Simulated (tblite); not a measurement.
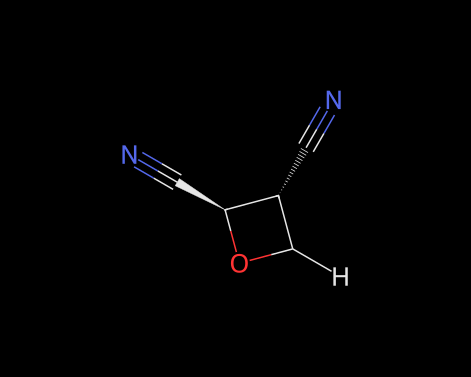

The drawing above gives the connectivity. State: neutral, doublet. The geometry was computed by an optimisation with GFN2-xTB. A GFN2-xTB frequency run at this geometry shows a minimum.

Describe the 3D structure.

It has 11 atoms: 5 carbon, 3 hydrogen, 2 nitrogen and 1 oxygen (C₅H₃N₂O). As SMILES it reads `N#C[C@@H]1[CH]O[C@H]1C#N`. Independent rings (smallest set): 1 of 4 members. Among its groups: ether, nitrile. The point group is C1. It is an open-shell species. Coordination, clear cases only: 2 C linear; 1 O bent.

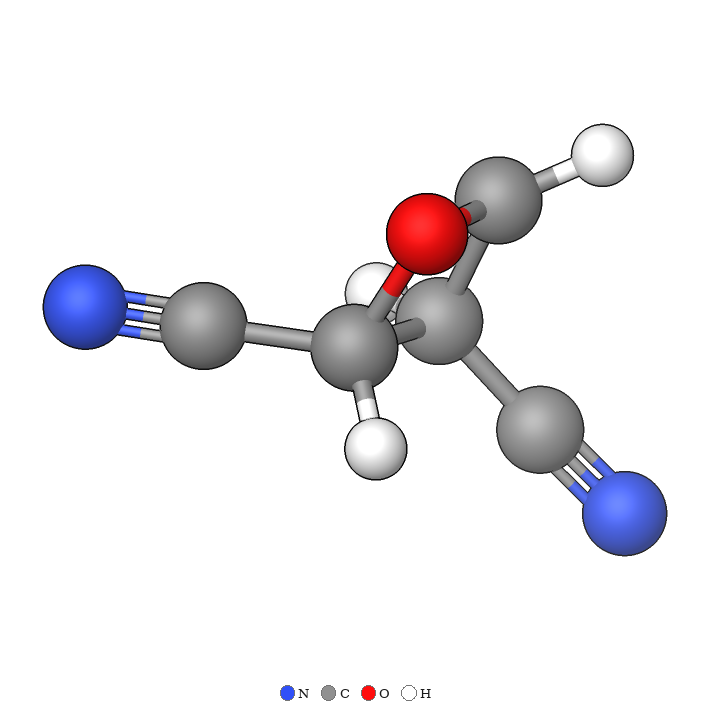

The GFN2-xTB harmonic vibrations run behind this (11 atoms in its input) needed 0.29 s of wall time on one thread of Intel Xeon at 2.7 GHz, with a peak memory of 0.18 GiB. The host was shared, so the time is rough.
